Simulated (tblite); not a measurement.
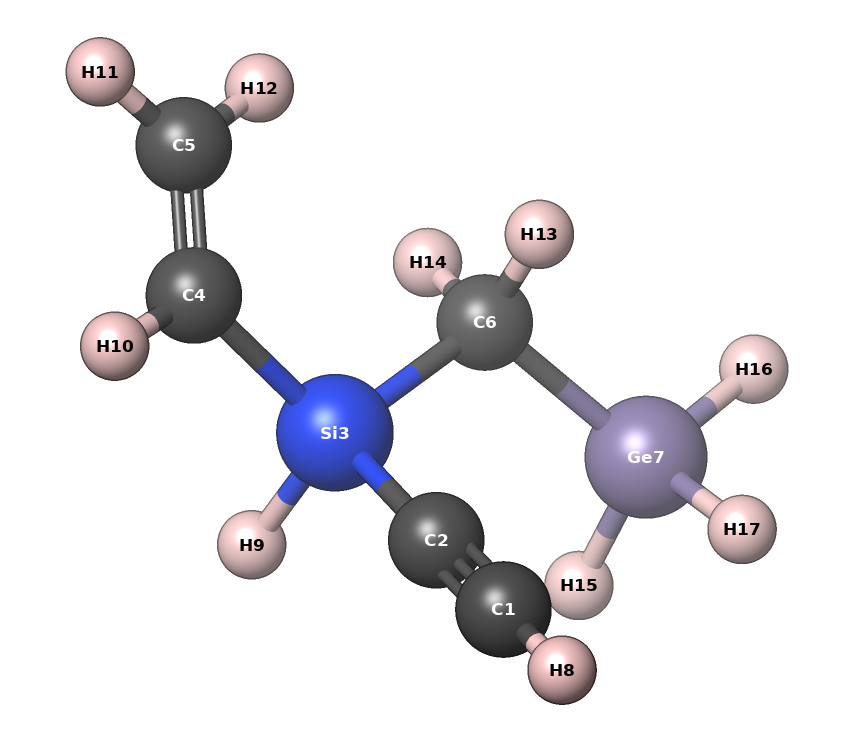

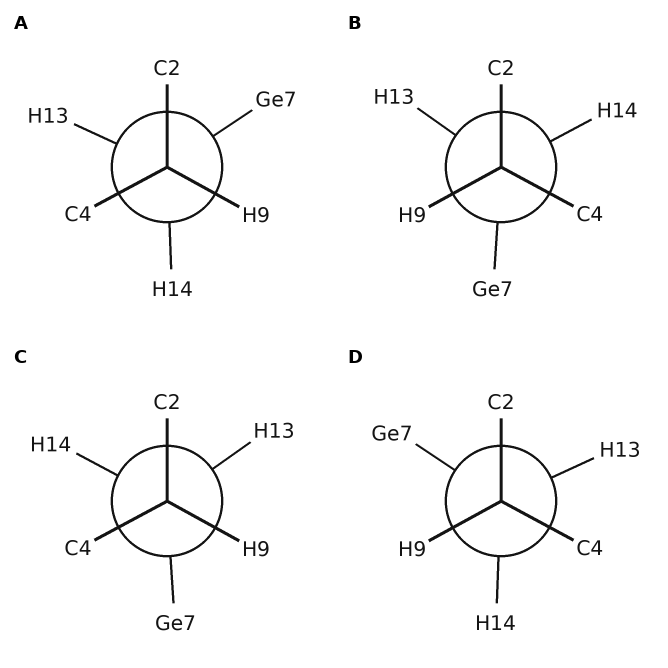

Depth is shown by fading: the farther an atom, the more it takes the colour of the background. Bonds that would overlap in a projection are set slightly apart. The geometry was computed by an optimisation with GFN2-xTB. A GFN2-xTB frequency run at this geometry shows a minimum.

Which Newman projection shows the view along Si3–C6, with Si3 in front?

A. The torsion angle C4–Si3–C6–Ge7 is 175°, antiperiplanar (anti).

Cost: the GFN2-xTB harmonic vibrations run behind this (17 atoms in its input) needed 0.69 s on one thread of Arm Neoverse V1, with a peak memory of 0.18 GiB. The host was shared with other jobs.
